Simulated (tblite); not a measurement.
**C₅H₁₀B₂Cl₂: geometry relaxation (part 2 of 4)**

Continued. System: C₅H₁₀B₂Cl₂. Method: GFN2-xTB geometry optimisation, gas phase (tblite 0.8.0). It belongs to a series of runs on one base structure; here: H on C replaced by BCl2.

Geometry of the input (Å):
```
Cl 2.0210  0.7951  2.3104
B  2.3478  -0.2122  0.7867
Cl 4.0392  0.0443  0.0528
C  1.1657  -0.3316  -0.2713
B  0.5433  1.1013  -0.5106
C  -1.0290  1.3698  -0.5062
C  -1.7630  0.0663  -0.4074
C  -1.1085  -0.7056  0.7409
C  0.1342  -1.3533  0.1307
H  1.5850  -0.6730  -1.2399
H  1.2786  1.8962  -1.0083
H  -1.2672  1.8856  -1.4605
H  -1.2260  2.0074  0.3934
H  -2.8466  0.1674  -0.2869
H  -1.5314  -0.5145  -1.3233
H  -1.7835  -1.5203  1.0954
H  -0.8486  -0.0136  1.5495
H  -0.2294  -1.8317  -0.8177
H  0.5085  -2.1682  0.7649
```

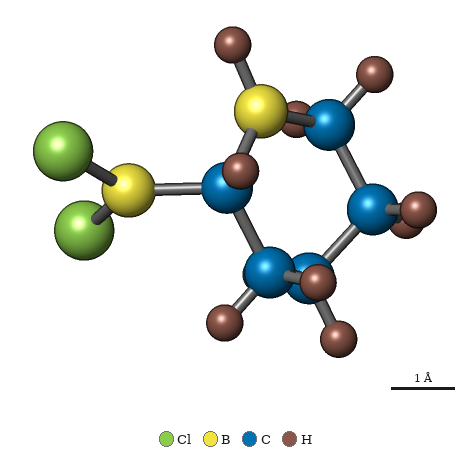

The geometry at step 28 of the log (ball-and-stick view, seen at a tilt).

Trajectory as extended XYZ, continued:
```
19
Properties=species:S:1:pos:R:3:forces:R:3 step=16 energy=-746.53577
Cl    2.0332    0.5151    2.3418   -0.1040  -0.1190  -0.0640
B     2.3325    0.0174    0.7190    0.1810   0.0820   0.0720
Cl    3.9890   -0.0086    0.2151   -0.0530   0.0130   0.0270
C     1.1816   -0.3039   -0.3243    0.0730   0.0660   0.0160
B     0.5664    1.1092   -0.7181   -0.1150   0.0090  -0.0040
C    -0.9761    1.3625   -0.6053   -0.1190  -0.0170   0.0510
C    -1.7995    0.0936   -0.3865   -0.0080  -0.0210  -0.0120
C    -1.1254   -0.7681    0.6757   -0.0530   0.0160   0.0460
C     0.1613   -1.3762    0.1328    0.0320   0.0700   0.0880
H     1.6875   -0.6902   -1.2126    0.0100   0.0350  -0.1280
H     1.2809    1.9918   -1.0018    0.0530  -0.0230  -0.1190
H    -1.3943    1.9434   -1.4300    0.0990  -0.0340  -0.0940
H    -1.1227    2.0044    0.2696    0.0800   0.0690   0.0730
H    -2.8254    0.3410   -0.0989    0.0820   0.0020   0.0600
H    -1.8501   -0.4739   -1.3161   -0.0350  -0.0200  -0.0640
H    -1.8013   -1.5620    0.9888   -0.0240  -0.1170   0.0340
H    -0.8910   -0.1604    1.5512   -0.0340   0.0210   0.0130
H    -0.0819   -2.0282   -0.7075    0.0050   0.0520  -0.0450
H     0.6255   -1.9977    0.8997   -0.0680  -0.0830   0.0500
19
Properties=species:S:1:pos:R:3:forces:R:3 step=18 energy=-746.54834
Cl    2.0082    0.4806    2.3460   -0.0410  -0.0900  -0.0250
B     2.3395    0.0184    0.7221    0.0370   0.0320  -0.0580
Cl    3.9956   -0.0062    0.2226   -0.0510   0.0320   0.0620
C     1.1860   -0.2960   -0.3281    0.1270   0.0220   0.0710
B     0.5595    1.1115   -0.7268    0.0730  -0.1210  -0.0220
C    -0.9779    1.3549   -0.6100   -0.0480   0.0540   0.0200
C    -1.8043    0.0919   -0.3818   -0.0290   0.0680  -0.0240
C    -1.1264   -0.7701    0.6743   -0.0100  -0.0060  -0.0280
C     0.1669   -1.3700    0.1413    0.1560   0.1140  -0.0090
H     1.6912   -0.6799   -1.2223   -0.0550   0.0520  -0.0230
H     1.2755    1.9881   -1.0219    0.0390   0.0160  -0.1180
H    -1.3932    1.9361   -1.4322    0.0190   0.0070  -0.1560
H    -1.0974    2.0091    0.2590   -0.0150   0.0470   0.1280
H    -2.8174    0.3534   -0.0699   -0.0090  -0.0100   0.0450
H    -1.8837   -0.4680   -1.3156    0.0070  -0.0250   0.0040
H    -1.7940   -1.5786    0.9636   -0.0550  -0.0880   0.1360
H    -0.9013   -0.1605    1.5518   -0.0720  -0.0470   0.0220
H    -0.0633   -2.0247   -0.7008   -0.0170   0.0120   0.0020
H     0.6264   -1.9809    0.9212   -0.0560  -0.0690  -0.0270
19
Properties=species:S:1:pos:R:3:forces:R:3 step=20 energy=-746.55751
Cl    1.9866    0.4500    2.3458    0.0020  -0.0470   0.0470
B     2.3483    0.0232    0.7209   -0.0750  -0.0320  -0.0490
Cl    3.9981   -0.0024    0.2315    0.0740   0.0550   0.0490
C     1.1970   -0.2896   -0.3260    0.0050  -0.0160  -0.0010
B     0.5587    1.1077   -0.7335    0.0990  -0.0100  -0.0350
C    -0.9803    1.3536   -0.6108    0.0790   0.0780  -0.0270
C    -1.8087    0.0928   -0.3793   -0.0070   0.0490   0.0200
C    -1.1281   -0.7729    0.6730    0.0220  -0.0290  -0.0320
C     0.1771   -1.3606    0.1473    0.0200   0.0000  -0.0370
H     1.6895   -0.6675   -1.2313   -0.0380   0.0340   0.0320
H     1.2732    1.9838   -1.0449   -0.0080  -0.0230  -0.0970
H    -1.3884    1.9300   -1.4420   -0.0010   0.0030  -0.0660
H    -1.0814    2.0155    0.2585   -0.0750  -0.0190   0.0340
H    -2.8124    0.3597   -0.0480   -0.0830  -0.0040   0.0180
H    -1.9051   -0.4646   -1.3149    0.0270   0.0100   0.0580
H    -1.7902   -1.5944    0.9552    0.0270   0.0360   0.0990
H    -0.9138   -0.1624    1.5534   -0.0820  -0.0840   0.0190
H    -0.0517   -2.0170   -0.6961    0.0120   0.0240   0.0340
H     0.6216   -1.9757    0.9339    0.0020  -0.0220  -0.0660
19
Properties=species:S:1:pos:R:3:forces:R:3 step=22 energy=-746.56258
Cl    1.9773    0.4334    2.3470    0.0200  -0.0400   0.0360
B     2.3497    0.0251    0.7178   -0.0090  -0.0410   0.0520
Cl    4.0029    0.0032    0.2389    0.0600   0.0630   0.0430
C     1.2023   -0.2875   -0.3241   -0.0750  -0.0050  -0.0390
B     0.5636    1.1050   -0.7378   -0.0190   0.0790  -0.0210
C    -0.9773    1.3575   -0.6115    0.0310  -0.0010  -0.0120
C    -1.8107    0.0963   -0.3770    0.0110   0.0070   0.0390
C    -1.1282   -0.7753    0.6714   -0.0080   0.0110   0.0220
C     0.1825   -1.3559    0.1485   -0.0940  -0.0520  -0.0060
H     1.6859   -0.6594   -1.2342    0.0170  -0.0130  -0.0060
H     1.2729    1.9800   -1.0628    0.0120  -0.0270  -0.0920
H    -1.3843    1.9273   -1.4510    0.0250  -0.0080   0.0310
H    -1.0804    2.0177    0.2613   -0.0580  -0.0320  -0.0600
H    -2.8147    0.3608   -0.0389   -0.0170   0.0080  -0.0150
H    -1.9105   -0.4627   -1.3115    0.0200   0.0330   0.0500
H    -1.7872   -1.5994    0.9604    0.0520   0.0620   0.0090
H    -0.9247   -0.1683    1.5556   -0.0270  -0.0440   0.0400
H    -0.0473   -2.0108   -0.6937    0.0130  -0.0050  -0.0250
H     0.6183   -1.9777    0.9341    0.0470   0.0020  -0.0460
19
Properties=species:S:1:pos:R:3:forces:R:3 step=24 energy=-746.56697
Cl    1.9699    0.4138    2.3521    0.0310  -0.0480   0.0020
B     2.3495    0.0217    0.7190    0.0400  -0.0160   0.0600
Cl    4.0113    0.0136    0.2497   -0.0460   0.0560   0.0510
C     1.2021   -0.2854   -0.3256   -0.0210   0.0200  -0.0040
B     0.5670    1.1074   -0.7441   -0.0680   0.0250   0.0030
C    -0.9735    1.3604   -0.6139   -0.0620  -0.0650   0.0210
C    -1.8123    0.1011   -0.3719    0.0100  -0.0190   0.0210
C    -1.1284   -0.7761    0.6709   -0.0170   0.0400   0.0600
C     0.1827   -1.3539    0.1489   -0.0390  -0.0040  -0.0040
H     1.6844   -0.6536   -1.2373    0.0290  -0.0370  -0.0130
H     1.2736    1.9756   -1.0869    0.0340  -0.0070  -0.0860
H    -1.3803    1.9246   -1.4577    0.0200   0.0010   0.0580
H    -1.0825    2.0176    0.2593   -0.0280   0.0180  -0.0690
H    -2.8176    0.3642   -0.0296    0.0640   0.0250  -0.0340
H    -1.9165   -0.4585   -1.3043    0.0080   0.0190   0.0060
H    -1.7814   -1.6008    0.9639   -0.0230  -0.0040  -0.0420
H    -0.9366   -0.1775    1.5613    0.0530   0.0260   0.0680
H    -0.0413   -2.0079   -0.6931   -0.0300  -0.0390  -0.0740
H     0.6202   -1.9770    0.9320    0.0460   0.0110  -0.0230
19
Properties=species:S:1:pos:R:3:forces:R:3 step=26 energy=-746.57128
Cl    1.9625    0.3857    2.3594    0.0250  -0.0490   0.0130
B     2.3508    0.0164    0.7240   -0.0100   0.0110  -0.0080
Cl    4.0175    0.0289    0.2660   -0.0900   0.0400   0.0360
C     1.2016   -0.2812   -0.3283    0.0520   0.0130   0.0240
B     0.5666    1.1116   -0.7527   -0.0010  -0.0550   0.0060
C    -0.9730    1.3592   -0.6166   -0.0400  -0.0250   0.0240
C    -1.8141    0.1048   -0.3647    0.0120  -0.0260  -0.0040
C    -1.1293   -0.7752    0.6737    0.0210  -0.0010   0.0450
C     0.1815   -1.3518    0.1483    0.0650   0.0410  -0.0260
H     1.6854   -0.6497   -1.2410    0.0090  -0.0250   0.0310
H     1.2754    1.9703   -1.1197   -0.0090  -0.0270  -0.0510
H    -1.3766    1.9217   -1.4611   -0.0280   0.0090   0.0140
H    -1.0841    2.0191    0.2511   -0.0130   0.0740  -0.0010
H    -2.8162    0.3721   -0.0184    0.0470   0.0360  -0.0180
H    -1.9270   -0.4523   -1.2957    0.0070  -0.0290  -0.0300
H    -1.7767   -1.6039    0.9611   -0.0870  -0.0480  -0.0420
H    -0.9459   -0.1862    1.5722    0.0990   0.0490   0.0400
H    -0.0347   -2.0084   -0.6953   -0.0680  -0.0010  -0.0270
H     0.6267   -1.9719    0.9303    0.0080   0.0120  -0.0270
19
Properties=species:S:1:pos:R:3:forces:R:3 step=28 energy=-746.57541
Cl    1.9585    0.3569    2.3667   -0.0040  -0.0380   0.0580
B     2.3513    0.0139    0.7282   -0.0690   0.0240  -0.0230
Cl    4.0166    0.0461    0.2834   -0.0250   0.0310  -0.0130
C     1.2040   -0.2772   -0.3291    0.0240  -0.0170   0.0030
B     0.5660    1.1125   -0.7598    0.0440  -0.0480  -0.0150
C    -0.9741    1.3571   -0.6166    0.0490   0.0670   0.0070
C    -1.8141    0.1056   -0.3581    0.0230  -0.0030  -0.0090
C    -1.1289   -0.7749    0.6803    0.0370  -0.0420  -0.0140
C     0.1826   -1.3485    0.1458    0.0420   0.0150  -0.0100
H     1.6872   -0.6481   -1.2417    0.0170  -0.0110   0.0460
H     1.2760    1.9624   -1.1534   -0.0640  -0.0590  -0.0060
H    -1.3746    1.9194   -1.4620   -0.0610  -0.0120  -0.0280
H    -1.0882    2.0258    0.2429    0.0060   0.0650   0.0460
H    -2.8118    0.3810   -0.0112   -0.0160   0.0220   0.0150
H    -1.9340   -0.4488   -1.2899    0.0190  -0.0580  -0.0140
H    -1.7781   -1.6084    0.9565   -0.0380   0.0000  -0.0210
H    -0.9465   -0.1905    1.5848    0.0840  -0.0010  -0.0460
H    -0.0349   -2.0074   -0.6996   -0.0600   0.0730   0.0460
H     0.6330   -1.9678    0.9253   -0.0070  -0.0090  -0.0240
19
Properties=species:S:1:pos:R:3:forces:R:3 step=30 energy=-746.57960
Cl    1.9563    0.3304    2.3763   -0.0360  -0.0330   0.0660
B     2.3478    0.0139    0.7316   -0.0410   0.0370   0.0390
Cl    4.0127    0.0661    0.2978    0.0250   0.0300  -0.0540
C     1.2070   -0.2753   -0.3280   -0.0490  -0.0290  -0.0180
B     0.5676    1.1097   -0.7648   -0.0090   0.0110  -0.0310
C    -0.9726    1.3596   -0.6135    0.0430   0.0690  -0.0060
C    -1.8109    0.1057   -0.3527    0.0180   0.0420  -0.0030
C    -1.1262   -0.7763    0.6874    0.0020   0.0020  -0.0600
C     0.1848   -1.3449    0.1430   -0.0530  -0.0400   0.0310
H     1.6893   -0.6479   -1.2388    0.0530  -0.0200   0.0170
H     1.2730    1.9489   -1.1864   -0.0470  -0.0400   0.0120
H    -1.3745    1.9159   -1.4637   -0.0420  -0.0350  -0.0180
H    -1.0956    2.0376    0.2393    0.0410   0.0050   0.0210
H    -2.8080    0.3878   -0.0089   -0.0170  -0.0140   0.0270
H    -1.9322   -0.4503   -1.2855    0.0320  -0.0270   0.0400
H    -1.7826   -1.6107    0.9544    0.0580   0.0650  -0.0010
H    -0.9386   -0.1929    1.5938    0.0380  -0.0510  -0.0980
H    -0.0439   -1.9981   -0.7038   -0.0240   0.0740   0.0300
H     0.6369   -1.9698    0.9150    0.0080  -0.0450   0.0080
19
Properties=species:S:1:pos:R:3:forces:R:3 step=32 energy=-746.58399
Cl    1.9505    0.2985    2.3917   -0.0410  -0.0360   0.0150
B     2.3413    0.0154    0.7386    0.0170   0.0410   0.0680
Cl    4.0096    0.0913    0.3093   -0.0230   0.0320  -0.0520
C     1.2072   -0.2752   -0.3273   -0.0420  -0.0050   0.0060
B     0.5685    1.1064   -0.7718   -0.0640   0.0200  -0.0260
C    -0.9691    1.3667   -0.6103   -0.0450  -0.0180  -0.0190
C    -1.8062    0.1094   -0.3469   -0.0080   0.0480   0.0060
C    -1.1228   -0.7766    0.6909   -0.0150   0.0620  -0.0410
C     0.1846   -1.3428    0.1421   -0.0470  -0.0470   0.0210
H     1.6951   -0.6488   -1.2344    0.0610  -0.0290   0.0160
H     1.2666    1.9310   -1.2236    0.0210   0.0210   0.0020
H    -1.3770    1.9092   -1.4676   -0.0050  -0.0150   0.0070
H    -1.1005    2.0512    0.2376    0.0700  -0.0380  -0.0230
H    -2.8046    0.3935   -0.0044    0.0200  -0.0390   0.0190
H    -1.9267   -0.4538   -1.2773    0.0300   0.0390   0.0570
H    -1.7836   -1.6091    0.9527    0.0740   0.0610   0.0200
H    -0.9271   -0.1986    1.5971    0.0030  -0.0200  -0.0450
H    -0.0565   -1.9821   -0.7077    0.0020  -0.0180  -0.0570
H     0.6410   -1.9761    0.9038   -0.0080  -0.0590   0.0250
19
Properties=species:S:1:pos:R:3:forces:R:3 step=34 energy=-746.58751
Cl    1.9412    0.2652    2.4068   -0.0260  -0.0270  -0.0230
B     2.3358    0.0193    0.7482   -0.0030   0.0130   0.0140
Cl    4.0053    0.1142    0.3169   -0.0690   0.0400  -0.0260
C     1.2059   -0.2747   -0.3272    0.0220   0.0170   0.0300
B     0.5660    1.1045   -0.7824   -0.0200  -0.0210  -0.0160
C    -0.9685    1.3713   -0.6112   -0.0520  -0.0520  -0.0300
C    -1.8041    0.1161   -0.3412   -0.0200  -0.0050   0.0170
C    -1.1203   -0.7740    0.6898    0.0290   0.0290   0.0210
C     0.1835   -1.3436    0.1420    0.0370  -0.0050  -0.0430
H     1.7052   -0.6514   -1.2288    0.0280  -0.0140   0.0580
H     1.2616    1.9187   -1.2544    0.0370   0.0350   0.0040
H    -1.3822    1.9032   -1.4711   -0.0020   0.0330  -0.0060
H    -1.0960    2.0598    0.2333    0.0660  -0.0300  -0.0220
H    -2.8007    0.3987    0.0056    0.0050  -0.0290   0.0180
H    -1.9266   -0.4533   -1.2664    0.0070   0.0590   0.0000
H    -1.7793   -1.6054    0.9487    0.0060   0.0070   0.0420
H    -0.9185   -0.2056    1.5969   -0.0030   0.0580   0.0450
H    -0.0631   -1.9730   -0.7122    0.0210  -0.0700  -0.0740
H     0.6452   -1.9808    0.8992   -0.0610  -0.0380  -0.0100
19
Properties=species:S:1:pos:R:3:forces:R:3 step=36 energy=-746.59164
Cl    1.9289    0.2259    2.4216   -0.0100  -0.0030  -0.0200
B     2.3287    0.0269    0.7594   -0.0590  -0.0390  -0.0400
Cl    3.9944    0.1401    0.3225   -0.0460   0.0620  -0.0010
C     1.2060   -0.2729   -0.3259    0.0410   0.0040   0.0110
B     0.5618    1.1013   -0.7978    0.0630  -0.0370  -0.0160
C    -0.9709    1.3723   -0.6170    0.0380  -0.0040  -0.0330
C    -1.8041    0.1230   -0.3339   -0.0030  -0.0580   0.0190
C    -1.1153   -0.7697    0.6886    0.0510  -0.0490   0.0690
C     0.1847   -1.3460    0.1383    0.0450   0.0280  -0.0690
H     1.7205   -0.6562   -1.2172    0.0040   0.0130   0.0660
H     1.2586    1.9106   -1.2828   -0.0050  -0.0060   0.0280
H    -1.3910    1.9005   -1.4747   -0.0140   0.0560  -0.0240
H    -1.0820    2.0652    0.2253    0.0430  -0.0100   0.0000
H    -2.7965    0.4039    0.0211   -0.0410  -0.0060   0.0290
H    -1.9308   -0.4473   -1.2551   -0.0320   0.0190  -0.0740
H    -1.7734   -1.6006    0.9457   -0.0430  -0.0300   0.0610
H    -0.9096   -0.2097    1.5986    0.0110   0.0920   0.0670
H    -0.0653   -1.9721   -0.7206    0.0480  -0.0250  -0.0030
H     0.6459   -1.9859    0.8963   -0.0900  -0.0080  -0.0710
19
Properties=species:S:1:pos:R:3:forces:R:3 step=38 energy=-746.59701
Cl    1.9134    0.1766    2.4384    0.0030   0.0220  -0.0030
B     2.3156    0.0353    0.7724   -0.0550  -0.0690  -0.0280
Cl    3.9751    0.1817    0.3284    0.0020   0.0870   0.0260
C     1.2075   -0.2713   -0.3219   -0.0110  -0.0300  -0.0330
B     0.5599    1.0944   -0.8171    0.0750  -0.0080  -0.0150
C    -0.9718    1.3733   -0.6247    0.1000   0.0290  -0.0150
C    -1.8028    0.1277   -0.3230    0.0160  -0.0400  -0.0160
C    -1.1056   -0.7661    0.6938   -0.0200  -0.0520   0.0390
C     0.1866   -1.3483    0.1287   -0.0500   0.0220  -0.0040
H     1.7411   -0.6620   -1.1965    0.0170   0.0190  -0.0080
H     1.2553    1.8975   -1.3189   -0.0310  -0.0430   0.0480
H    -1.4010    1.9006   -1.4800    0.0000   0.0240   0.0100
H    -1.0637    2.0718    0.2155    0.0260  -0.0080   0.0040
H    -2.7936    0.4063    0.0385   -0.0290   0.0100   0.0270
H    -1.9315   -0.4384   -1.2454   -0.0730  -0.0390  -0.0750
H    -1.7686   -1.5936    0.9516   -0.0200  -0.0260   0.0760
H    -0.8948   -0.2068    1.6056    0.0260   0.0430  -0.0060
H    -0.0689   -1.9693   -0.7356    0.0520   0.0590   0.0550
H     0.6379   -1.9997    0.8828   -0.0300   0.0020  -0.0830
19
Properties=species:S:1:pos:R:3:forces:R:3 step=40 energy=-746.60111
Cl    1.9035    0.1449    2.4494    0.0040   0.0210  -0.0030
B     2.3034    0.0359    0.7812    0.0150  -0.0310   0.0120
Cl    3.9602    0.2217    0.3339   -0.0070   0.0840   0.0440
C     1.2072   -0.2729   -0.3191   -0.0290  -0.0360  -0.0290
B     0.5628    1.0880   -0.8283   -0.0020  -0.0020   0.0030
C    -0.9674    1.3755   -0.6278    0.0260  -0.0260   0.0100
C    -1.7993    0.1282   -0.3162   -0.0110   0.0160  -0.0450
C    -1.0999   -0.7649    0.7027   -0.0720   0.0230  -0.0340
C     0.1836   -1.3484    0.1214   -0.0680  -0.0060   0.0450
H     1.7554   -0.6650   -1.1819    0.0190  -0.0080  -0.0680
H     1.2524    1.8818   -1.3466    0.0170  -0.0110   0.0310
H    -1.4038    1.9011   -1.4827    0.0330  -0.0150   0.0530
H    -1.0540    2.0775    0.2105    0.0340  -0.0230  -0.0040
H    -2.7925    0.4045    0.0464    0.0370   0.0200  -0.0010
H    -1.9275   -0.4353   -1.2427   -0.0760  -0.0390   0.0060
H    -1.7671   -1.5885    0.9672    0.0190   0.0020   0.0680
H    -0.8803   -0.1997    1.6116    0.0160  -0.0160  -0.0750
H    -0.0745   -1.9582   -0.7481   -0.0060   0.0540   0.0030
H     0.6277   -2.0169    0.8616    0.0490  -0.0080  -0.0140
```

The GFN2-xTB geometry optimisation behind this (19 atoms in its input) took 1.3 s on one thread of Arm Neoverse N1, with a peak memory of 0.18 GiB. The host was shared with other jobs, which can slow a run.
